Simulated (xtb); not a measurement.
Single-point calculation, with input and output: Si$_{2}$Cl$_{6}$O

System: Si$_{2}$Cl$_{6}$O ([(Cl)3Si]2O).
Method: GFN1-xTB (xtb 6.7.1).

The geometry comes from this level: GFN2-xTB.

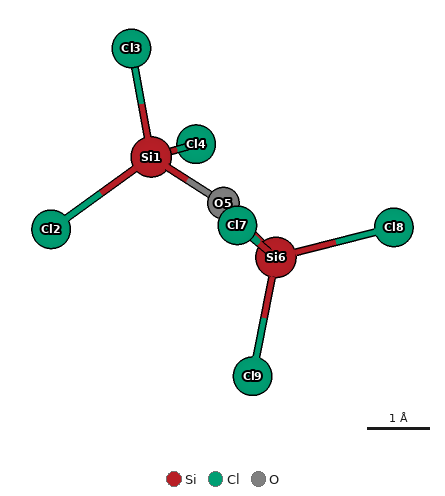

Figure 1. The structure as given in the input (ball-and-stick view, seen at a tilt; atoms are numbered from 1 in the order of the input). Bond lengths as drawn: Cl–Si 1.99 to 2.00 Å and O–Si 1.62 Å.

Results in brief

| quantity | value |
| --- | --- |
| outcome | converged |
| electrons treated | 56 |
| total energy | −34.481127 hartree |
| dispersion energy | −0.008586 hartree |
| basis functions | 84 |
| HOMO | −12.44 eV |
| LUMO | −4.11 eV |
| dipole moment | 0.11 D |
| hardware | 1 thread of Intel Xeon @ 2.50GHz (Skylake/Cascade Lake), 189 GiB of memory available, shared host |
| peak memory | 0.072 GiB |

Input (input.xyz)
```
9

Si    -1.378470     0.671770     0.487110
Cl    -2.146250    -0.808330     1.587250
Cl    -0.862500     2.242500     1.604870
Cl    -2.563880     1.175140    -1.034610
O     -0.014630     0.117950    -0.193330
Si     1.376300    -0.650450    -0.522650
Cl     2.569290    -0.423910     1.062970
Cl     2.098370     0.244030    -2.150920
Cl     0.921760    -2.568710    -0.840700
```

File input.inp
```
$chrg 0
$spin 0
$scc
   broydamp=1.0
$end
```

Command:
```bash
xtb input.xyz --gfn 1 --input input.inp --sp | tee input.out
```

Output
```
* xtb version 6.7.1
   ID    Z sym.   atoms
    1   14 Si     1, 6
    2   17 Cl     2-4, 7-9
    3    8 O      5

           -------------------------------------------------
          |                Calculation Setup                |
           -------------------------------------------------

          program call               : xtb input.xyz --gfn 1 --input input.inp --sp
          coordinate file            : input.xyz
          omp threads                :                     1

           -------------------------------------------------
          |                 G F N 1 - x T B                 |
           -------------------------------------------------

      * Hamiltonian:
        H0-scaling (s, p, d)           1.850000    2.250000    2.000000
        zeta-weighting                 0.000000
      * Dispersion:
        s8                             2.400000
        a1                             0.630000
        a2                             5.000000
        s9                             0.000000
      * Repulsion:
        kExp                           1.500000
        rExp                           1.000000
      * Coulomb:
        alpha                          2.000000
        third order                    atomic
        anisotropic                    false
      * Halogen bond correction:
        rad-scale                      1.300000
        damping                        0.440000

          ...................................................
          :                      SETUP                      :
          :.................................................:
          :  # basis functions                  84          :
          :  # atomic orbitals                  76          :
          :  # shells                           26          :
          :  # electrons                        56          :
          :  # halogen bonds                     6          :
          :  max. iterations                   250          :
          :  Hamiltonian                  GFN1-xTB          :
          :  restarted?                      false          :
          :  GBSA solvation                  false          :
          :  PC potential                    false          :
          :  electronic temp.          300.0000000     K    :
          :  accuracy                    1.0000000          :
          :  -> integral cutoff          0.2500000E+02      :
          :  -> integral neglect         0.1000000E-07      :
          :  -> SCF convergence          0.1000000E-05 Eh   :
          :  -> wf. convergence          0.2000000E-04 e    :
          :  Broyden damping             1.0000000          :
          :  net charge                          0          :
          :  unpaired electrons                  0          :
          ...................................................

 iter      E             dE          RMSdq      gap      omega  full diag
   1    -34.5680055 -0.345680E+02  0.877E+00    8.18       0.0  T
   2    -34.4068297  0.161176E+00  0.336E+00    8.30       1.0  T
   3    -33.9258406  0.480989E+00  0.946E+00    6.64       1.0  T
   4    -34.5804869 -0.654646E+00  0.136E+00    8.42       1.0  T
   5    -34.6018250 -0.213381E-01  0.521E-01    8.42       1.0  T
   6    -34.6033405 -0.151551E-02  0.369E-01    8.39       1.0  T
   7    -34.6051338 -0.179329E-02  0.480E-02    8.34       1.0  T
   8    -34.6051630 -0.291890E-04  0.627E-03    8.33       5.3  T
   9    -34.6051634 -0.409434E-06  0.292E-03    8.33      11.4  T
  10    -34.6051635 -0.141134E-06  0.238E-04    8.33     140.1  T
  11    -34.6051635 -0.701554E-09  0.141E-05    8.33    2361.5  T
  12    -34.6051635 -0.260769E-11  0.290E-06    8.33   11478.7  T

   *** convergence criteria satisfied after 12 iterations ***

         #    Occupation            Energy/Eh            Energy/eV
      -------------------------------------------------------------
         1        2.0000           -0.9138746             -24.8678
       ...           ...                  ...                  ...
        22        2.0000           -0.4695347             -12.7767
        23        2.0000           -0.4645851             -12.6420
        24        2.0000           -0.4645762             -12.6418
        25        2.0000           -0.4607853             -12.5386
        26        2.0000           -0.4603749             -12.5274
        27        2.0000           -0.4573715             -12.4457
        28        2.0000           -0.4572693             -12.4429 (HOMO)
        29                         -0.1511130              -4.1120 (LUMO)
        30                         -0.1505564              -4.0968
        31                         -0.1256942              -3.4203
        32                         -0.1234017              -3.3579
        33                         -0.1178950              -3.2081
       ...                                ...                  ...
        76                          1.3889735              37.7959
      -------------------------------------------------------------
                  HL-Gap            0.3061563 Eh            8.3309 eV
             Fermi-level           -0.3041912 Eh           -8.2775 eV

 SCC (total)                   0 d,  0 h,  0 min,  0.079 sec
 SCC setup                      ...        0 min,  0.000 sec (  0.453%)
 Dispersion                     ...        0 min,  0.000 sec (  0.085%)
 classical contributions        ...        0 min,  0.000 sec (  0.052%)
 integral evaluation            ...        0 min,  0.019 sec ( 23.844%)
 iterations                     ...        0 min,  0.024 sec ( 30.571%)
 molecular gradient             ...        0 min,  0.035 sec ( 43.952%)
 printout                       ...        0 min,  0.001 sec (  0.993%)

         :::::::::::::::::::::::::::::::::::::::::::::::::::::
         ::                     SUMMARY                     ::
         :::::::::::::::::::::::::::::::::::::::::::::::::::::
         :: total energy             -34.481127056943 Eh    ::
         :: gradient norm              0.036460051604 Eh/a0 ::
         :: HOMO-LUMO gap              8.330937721875 eV    ::
         ::.................................................::
         :: SCC energy               -34.605163525312 Eh    ::
         :: -> electrostatic           0.034493091408 Eh    ::
         :: repulsion energy           0.132622903178 Eh    ::
         :: dispersion energy         -0.008586434810 Eh    ::
         :: halogen bond corr.         0.000000000000 Eh    ::
         :: add. restraining           0.000000000000 Eh    ::
         :: total charge               0.000000000000 e     ::
         :::::::::::::::::::::::::::::::::::::::::::::::::::::

           -------------------------------------------------
          |                Property Printout                |
           -------------------------------------------------

    * Orbital Energies and Occupations

         #    Occupation            Energy/Eh            Energy/eV
      -------------------------------------------------------------
         1        2.0000           -0.9138746             -24.8678
       ...           ...                  ...                  ...
        16        2.0000           -0.4997378             -13.5986
        17        2.0000           -0.4863693             -13.2348
        18        2.0000           -0.4827308             -13.1358
        19        2.0000           -0.4820527             -13.1173
        20        2.0000           -0.4754401             -12.9374
        21        2.0000           -0.4698580             -12.7855
        22        2.0000           -0.4695347             -12.7767
        23        2.0000           -0.4645851             -12.6420
        24        2.0000           -0.4645762             -12.6418
        25        2.0000           -0.4607853             -12.5386
        26        2.0000           -0.4603749             -12.5274
        27        2.0000           -0.4573715             -12.4457
        28        2.0000           -0.4572693             -12.4429 (HOMO)
        29                         -0.1511130              -4.1120 (LUMO)
        30                         -0.1505564              -4.0968
        31                         -0.1256942              -3.4203
        32                         -0.1234017              -3.3579
        33                         -0.1178950              -3.2081
        34                         -0.1022736              -2.7830
        35                         -0.1007500              -2.7415
        36                         -0.0741038              -2.0165
        37                         -0.0528387              -1.4378
        38                         -0.0524711              -1.4278
        39                         -0.0464531              -1.2641
       ...                                ...                  ...
        76                          1.3889735              37.7959
      -------------------------------------------------------------
                  HL-Gap            0.3061563 Eh            8.3309 eV
             Fermi-level           -0.3041912 Eh           -8.2775 eV

  Mulliken/CM5 charges         n(s)   n(p)   n(d)
     1Si    0.48753  0.34035   0.896  1.334  1.283
     2Cl   -0.10143 -0.05047   1.883  5.231 -0.013
     3Cl   -0.09882 -0.04763   1.883  5.229 -0.013
     4Cl   -0.09700 -0.04551   1.882  5.228 -0.013
     5O    -0.38135 -0.39423   1.613  4.769  0.000
     6Si    0.48762  0.34047   0.896  1.333  1.283
     7Cl   -0.10085 -0.04985   1.883  5.230 -0.013
     8Cl   -0.09612 -0.04458   1.882  5.227 -0.013
     9Cl   -0.09959 -0.04855   1.883  5.229 -0.013

Wiberg/Mayer (AO) data.
largest (>0.10) Wiberg bond orders for each atom

 ---------------------------------------------------------------------------
     #   Z sym  total        # sym  WBO       # sym  WBO       # sym  WBO
 ---------------------------------------------------------------------------
     1  14 Si   5.289 --     4 Cl   1.340     3 Cl   1.338     2 Cl   1.335
                             5 O    1.211
     2  17 Cl   1.433 --     1 Si   1.335
     3  17 Cl   1.438 --     1 Si   1.338
     4  17 Cl   1.440 --     1 Si   1.340
     5   8 O    2.539 --     1 Si   1.211     6 Si   1.210
     6  14 Si   5.289 --     8 Cl   1.341     9 Cl   1.337     7 Cl   1.336
                             5 O    1.210
     7  17 Cl   1.434 --     6 Si   1.336
     8  17 Cl   1.442 --     6 Si   1.341
     9  17 Cl   1.436 --     6 Si   1.337
 ---------------------------------------------------------------------------

Topologies differ in total number of bonds
Writing topology from bond orders to xtbtopo.mol

 dipole moment from electron density (au)
     X       Y       Z
   0.0070  -0.0238   0.0355  total (Debye):    0.110

           -------------------------------------------------
          | TOTAL ENERGY              -34.481127056943 Eh   |
          | GRADIENT NORM               0.036460051604 Eh/α |
          | HOMO-LUMO GAP               8.330937721875 eV   |
           -------------------------------------------------

------------------------------------------------------------------------
------------------------------------------------------------------------
 total:
 *  cpu-time:     0 d,  0 h,  0 min,  0.103 sec
 * ratio c/w:     0.966 speedup
 SCF:
 *  cpu-time:     0 d,  0 h,  0 min,  0.076 sec
 * ratio c/w:     0.962 speedup
```

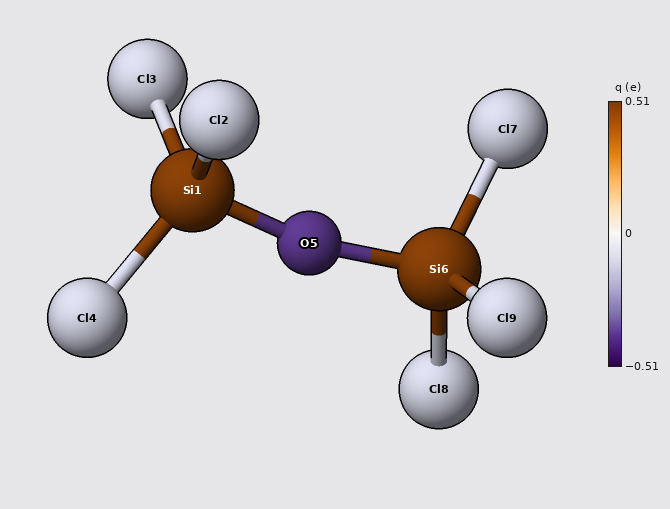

Figure 2. Mulliken charges, as the colour of each atom (ball-and-stick view, seen at a tilt; atoms are numbered from 1 in the order of the input). By element: Si +0.49, Cl −0.10 and O −0.38 e.
